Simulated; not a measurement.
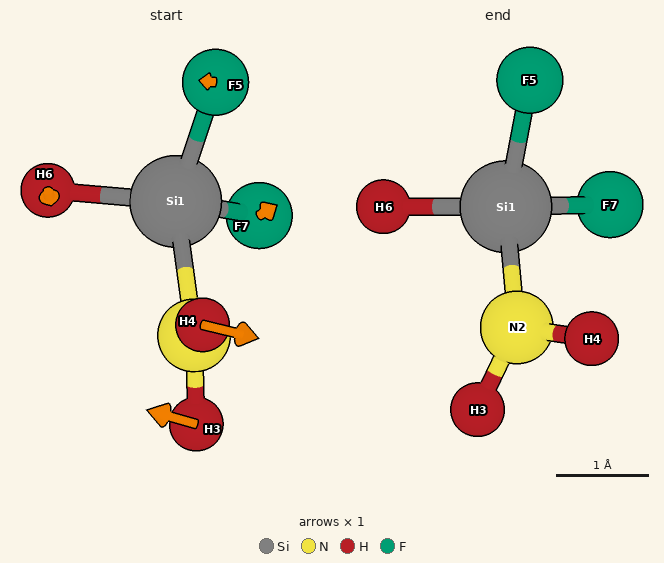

The structure of SiNH$_{3}$F$_{2}$ before (left) and after (right) a relaxation, at one scale. The orange arrows give the displacements, at their true length.

Style: ball-and-stick. Shown from a free direction.

The run prepares the start of a later molecular dynamics calculation, from a guessed geometry.

The calculation used RKS revPBE/def2-SVP.

Input file:
```yaml
crystal:
  periodic: [false, false, false]
  atoms:
    - { symbol: Si, position_ang: [0.0, 0.0, 0.0] }
    - { symbol: "N", position_ang: [0.0, 0.0, 1.82] }
    - { symbol: H, position_ang: [-0.877, -0.2713, 2.35] }
    - { symbol: H, position_ang: [0.877, 0.2713, 2.35] }
    - { symbol: F, position_ang: [1.4994, 0.0, -0.5295] }
    - { symbol: H, position_ang: [-0.6877, 1.1914, -0.4862] }
    - { symbol: F, position_ang: [-0.7489, -1.2974, -0.5295] }
basis:
  gaussian: { orbitals: def2-SVP }
hamiltonian:
  xc: revpbe
relax:
  f_tol: 0.02
  max_steps: 40
```

Command:
```bash
dft run input.yaml --threads 1 --pin off --max-ram 2048MiB --backend cpu --events-out ev --progress --plain --runs-dir out
```

**What changed between the two?**

The largest move after the best rigid fit is that of H4, 0.74 Å. By element the largest moves are H 0.74 Å, F 0.28 Å, N 0.15 Å, Si 0.07 Å. Some distances before and after: Si1–N2 1.820 → 1.716 Å, Si1–F7 1.589 → 1.641 Å, Si1–F5 1.590 → 1.634 Å, N2–H3 1.060 → 1.023 Å. Bond angles that change, for instance: H3–N2–H4 120.0° → 111.5°, N2–Si1–F7 109.5° → 114.9°, F5–Si1–F7 109.5° → 104.1°. Over 14 accepted moves (16 points after the start) the energy falls by 37.6 kJ/mol. Largest force component: 3.8 eV/Å at the start, 0.013 eV/Å at the end. The line search rejected the trial steps at points 7, 11 of the run, counted from 0.

Time and hardware: the revPBE/def2-SVP relaxation behind this (7 atoms in its input) took 32 s (wall time) on one thread of AMD EPYC 7R43 (Zen 3), with a peak memory of 0.15 GiB. The host was shared, and the program was a development build.
